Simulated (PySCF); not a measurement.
Run report: U⁷²⁺, atomic calculation

U⁷²⁺, configuration 1s2 2s2 2p6 3s2 3p6 3d2, multiplicity 3. Computed at this level: unrestricted LDA, even-tempered 17s13p7d4f3g, spin-free X2C-1e, Gaussian nucleus (PySCF).

### Results in brief

- outcome: converged
- total energy: −21950.7208 hartree
- ⟨S²⟩: 2.000
- ⟨L²⟩: 12.00
- SCF iterations: 4
- hardware: 1 CPU thread, shared host
- CPU time: 1.3 s (integrals apart)

### Input
```python
from pyscf import gto, scf, dft, mp, cc
mol = gto.M(atom="U 0 0 0", charge=72, spin=2, symmetry="D2h",
            basis=gto.etbs([(0, 17, 24, 2.5), (1, 13, 31, 2.5), (2, 7, 31, 2.5), (3, 4, 110, 2.7), (4, 3, 160, 2.7)]),
            nucmod="G")
mf = dft.UKS(mol, xc="LDA,VWN").sfx2c1e()
mf.irrep_nelec = {'Ag': (4, 3), 'B1g': (1, 0), 'B1u': (2, 2), 'B2u': (2, 2), 'B3u': (2, 2)}
mf.kernel()
```

The script is an equivalent of what the driver set up; the driver started from orbitals of its own, so the log can be shorter than this script's would be, and it computed the properties (radii, ⟨L²⟩, response) afterwards. It held the occupations shell by shell, which the script's counts by irreducible representation don't always enforce.

### The program's output (extracts)
```
damping factor = 0
level_shift factor = 0
DIIS = <class 'pyscf.scf.diis.CDIIS'>
diis_start_cycle = 1
diis_space = 10
diis_damp = 0
SCF conv_tol = 1e-09
SCF conv_tol_grad = None
number electrons alpha = 11  beta = 9
XC functionals = LDA,VWN
    P. A. M. Dirac.,  Math. Proc. Cambridge Philos. Soc. 26, 376 (1930)
    F. Bloch.,  Z. Phys. 57, 545 (1929)
    S. H. Vosko, L. Wilk, and M. Nusair.,  Can. J. Phys. 58, 1200 (1980)
cycle= 1 E= -21950.720779266  delta_E= -0.0297  |g|= 0.0983  |ddm|= 0.0245
cycle= 2 E= -21950.7207849459  delta_E= -5.68e-06  |g|= 0.00478  |ddm|= 0.00035
cycle= 3 E= -21950.7207849753  delta_E= -2.94e-08  |g|= 0.000128  |ddm|= 2.96e-05
cycle= 4 E= -21950.7207849753  delta_E= -7.28e-12  |g|= 1.13e-06  |ddm|= 1.21e-06
converged SCF energy = -21950.7207849753  <S^2> = 2.0000078  2S+1 = 3.0000052
```

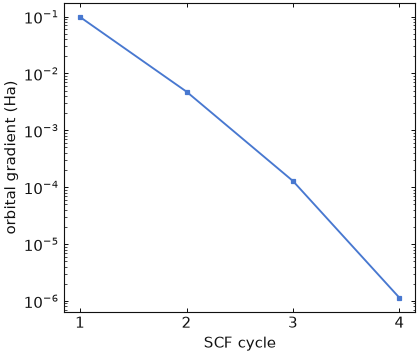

Fig. 1: Convergence: orbital gradient against the SCF cycle. The residual falls at every step. It goes from 0.098 to 1.1×10⁻⁶ in 4 steps.

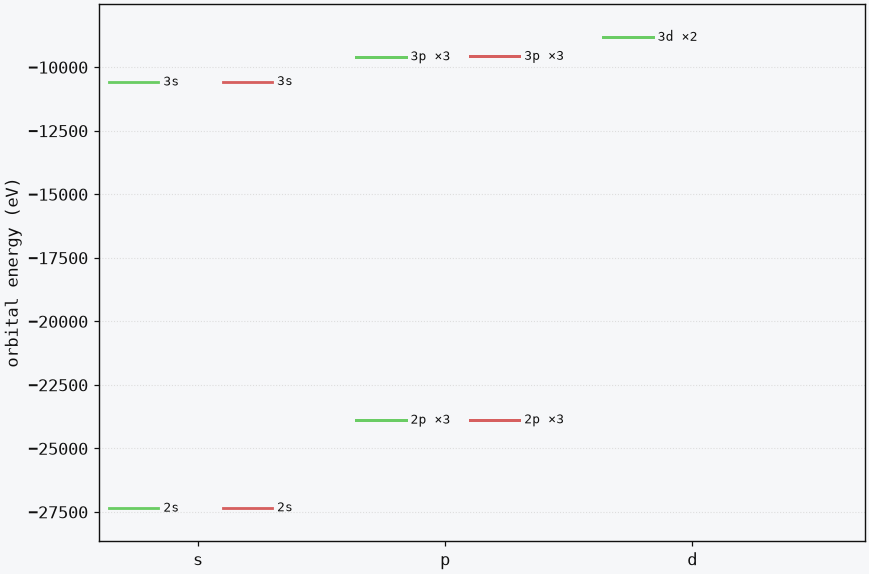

Fig. 2: Orbital energies of the mean field, from the top down to −27.36 keV, by angular momentum, α spin at the left of each column and β at the right; ×n counts the orbitals under one label. The highest filled orbital is 3d α at −8816 eV, the lowest empty one d α at −8813 eV.
